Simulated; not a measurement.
CH4ClFN2Si: several calculations on one system

**1. Relaxation**

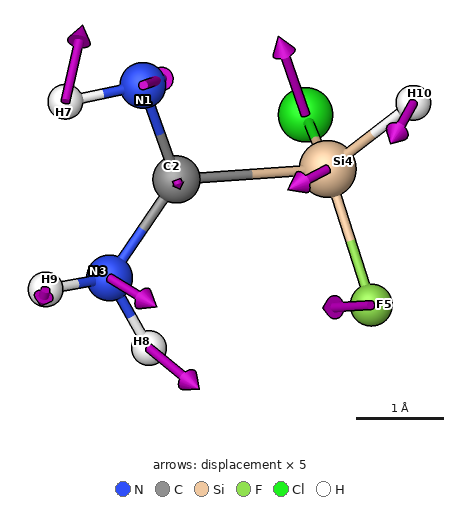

This is a relaxation of CH$_{4}$ClFN$_{2}$Si. The starting structure is drawn; purple arrows show the displacements, 5 times their true length. The two geometries are superimposed by the best rigid fit.

A ball-and-stick model, seen at a tilt.

The run was meant to prepare an end point of a later path (torsion) calculation, from a guessed geometry; whether the relaxed structure still is that end point isn't judged here.

Theory: RKS r2SCANh/def2-SVP. Set-up: no spin polarisation; force threshold 0.015 eV/Å; at most 40 steps.

Describe the change and its energy.

Answer. The atom that moves furthest after the best rigid fit is the Cl atom (0.22 Å). By element the largest moves are Cl 0.22 Å, H 0.22 Å, N 0.21 Å, F 0.19 Å, Si 0.13 Å, C 0.03 Å. Among the contacts that change: C–Si 2.000 → 1.875 Å, C–N 1.347 → 1.282 Å, Cl–Si 2.000 → 2.051 Å, H–N 0.993 → 1.027 Å. Among the angles between lasting bonds that change: N–C–N 122.5° → 129.5°, C–N–H 107.6° → 112.6°, N–C–Si 116.7° → 111.7°. After 12 geometry steps the energy has fallen by 0.450 eV. The largest force component goes from 4.6 to 0.01 eV/Å.

**2. Relaxation**

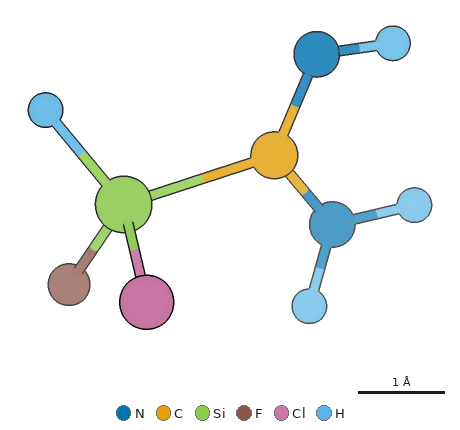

CH4ClFN2Si, before the relaxation. A ball-and-stick model, seen at a tilt.

The run was meant to prepare an end point of a later path (torsion) calculation, from a guessed geometry; whether the relaxed structure still is that end point isn't judged here.

Method: RKS r2SCANh/def2-SVP.

Input
```yaml
crystal:
  periodic: [false, false, false]
  atoms:
    - { symbol: "N", position_ang: [0.5568, -1.7118, -0.3292] }
    - { symbol: C, position_ang: [-0.0033, -0.5524, 0.0652] }
    - { symbol: "N", position_ang: [-0.9895, -0.4946, 1.0319] }
    - { symbol: Si, position_ang: [0.7023, 1.1186, -0.7778] }
    - { symbol: F, position_ang: [-0.6052, 2.1329, -0.7141] }
    - { symbol: Cl, position_ang: [2.1817, 1.9021, 0.3172] }
    - { symbol: H, position_ang: [0.1428, -2.4415, 0.2021] }
    - { symbol: H, position_ang: [-1.12085, -1.32043, 1.57074] }
    - { symbol: H, position_ang: [-1.18882, 0.37472, 1.46925] }
    - { symbol: H, position_ang: [1.0594, 0.9513, -2.1676] }
basis:
  gaussian: { orbitals: def2-SVP }
hamiltonian:
  xc: r2scanh
relax:
  f_tol: 0.015
  max_steps: 40
```

Command:
```bash
dft run input.yaml --threads 2 --pin off --max-ram 3072MiB --backend cpu --events-out ev --progress --plain --runs-dir out
```

Predict the outcome.

After 12 accepted moves (13 points after the start) the energy has fallen by 0.476 eV. The largest force component goes from 4.6 to 0.013 eV/Å. The line search rejected the trial step at point 8 of the run, counted from 0. The largest move after the best rigid fit is that of H9, 0.41 Å. By element the largest moves are H 0.41 Å, Cl 0.33 Å, F 0.32 Å, N 0.23 Å, Si 0.13 Å, C 0.08 Å. Some distances before and after: C2–Si4 2.000 → 1.875 Å, N1–C2 1.347 → 1.282 Å, Si4–Cl6 2.000 → 2.051 Å, N1–H7 0.993 → 1.027 Å. Bond angles that change, for instance: N1–C2–N3 122.5° → 129.5°, C2–N1–H7 107.6° → 112.7°, C2–N3–H8 116.0° → 121.0°. The run took 39 s on 2 threads of Intel(R) Xeon(R) Platinum 8559C (Emerald Rapids), with other jobs on the host, peak memory 0.3 GiB.

The structure at the end:

```xyz
10

N     0.7160   -1.5556   -0.2582
C     0.0453   -0.5347    0.1321
N    -0.9514   -0.4538    1.0574
Si    0.6267    1.0385   -0.7062
F    -0.5076    2.1669   -0.4074
Cl    2.3753    1.7005    0.1382
H     0.4271   -2.4221    0.2113
H    -1.3259   -1.2863    1.4952
H    -1.4661    0.4089    1.1671
H     0.7959    0.8965   -2.1617
```

After the run, drawn alike:

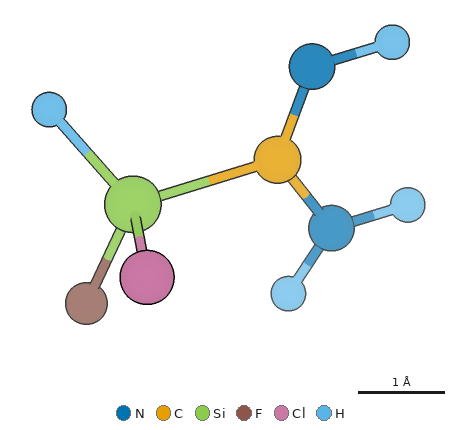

**3. Path**

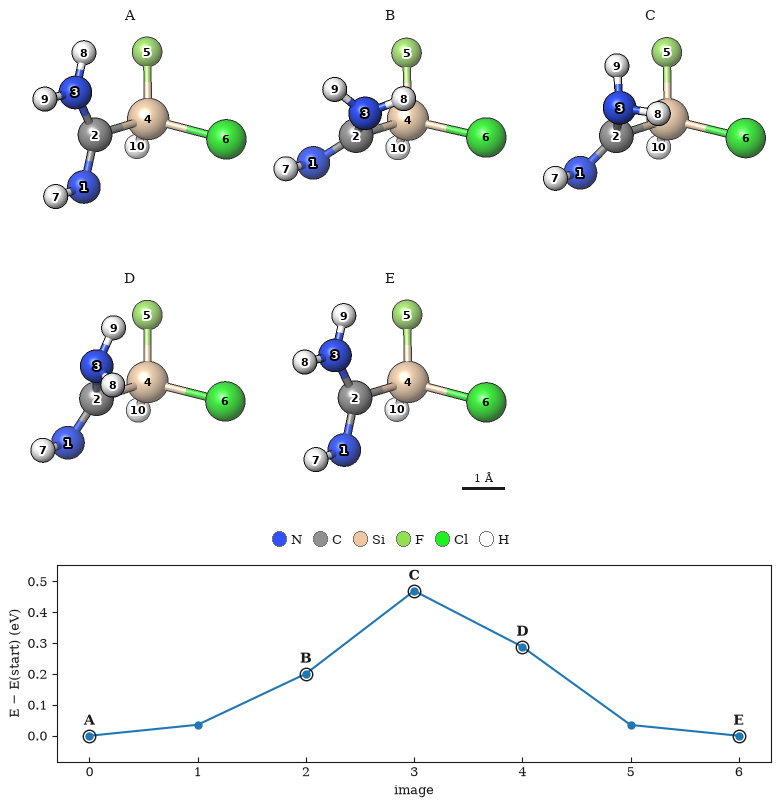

A nudged-elastic-band calculation for CH₄ClFN₂Si. Images are numbered from 0 (start) to 6 (end). Frames A to E are images 0, 2, 3, 4, 6. A ball-and-stick model, seen from a free direction.

Computed with RKS r2SCANh/def2-SVP. Settings: 5 movable images; climbing image; force threshold 0.03 eV/Å; iteration limit 60; starting path by image-dependent pair potential.

Q: What happens along the path, and what is the barrier?

A: The two ends have the same energy, and the highest point, image 3, lies 0.47 eV above the start. The motion is a rotation about the C2–N3 bond by about 180°. No bond forms or breaks between the ends. Bond angles that change up to the highest image, for instance: H8–N3–H9 117.7° → 104.6°, C2–N3–H9 120.9° → 109.2°. The band converged in 24 iterations, with a climbing image at the top. At the top, the vibrational analysis gives one imaginary mode (283i cm⁻¹), as a transition state must have.

Cost: 5 min on 2 threads of Intel(R) Xeon(R) Platinum 8559C (Emerald Rapids) (shared host), peak memory 0.33 GiB.
